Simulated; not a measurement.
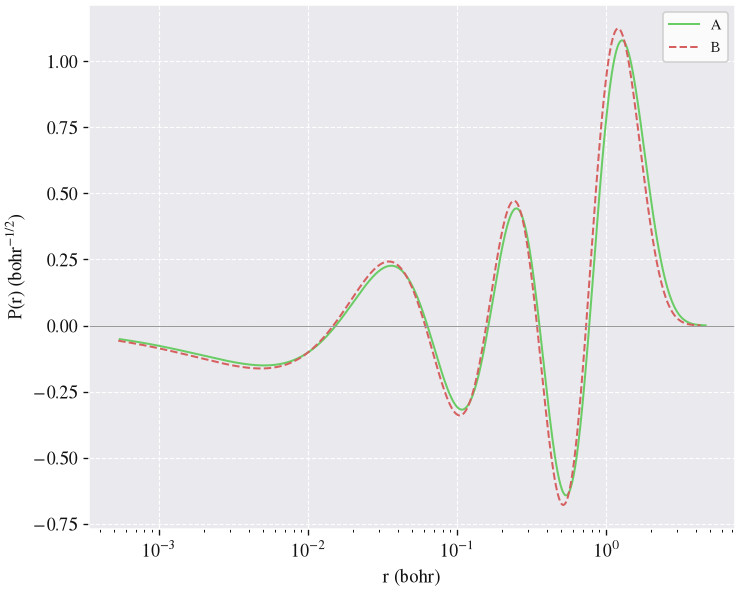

Two nuclei with the same 82 electrons, [Xe] 4f14 5d10 6s2 6p2 (high spin), were computed: Pu¹²⁺; U¹⁰⁺. Computed with the in-house radial solver: scalar-relativistic Kohn-Sham, r2SCAN, spin-polarised, spherical densities, finite nucleus.

The plot shows P(r) = r R(r) of the 6s down orbital in both runs (large components where relativistic).

Assign A and B.

Answer. A is U¹⁰⁺ (⟨r⟩ = 1.33 bohr, eigenvalue −172.4 eV); B is Pu¹²⁺ (⟨r⟩ = 1.24 bohr, eigenvalue −218.3 eV). The larger nuclear charge pulls the orbital in.

Time and hardware: two timed runs behind this needed 0.35 s of wall time each, on one thread (processor not recorded).
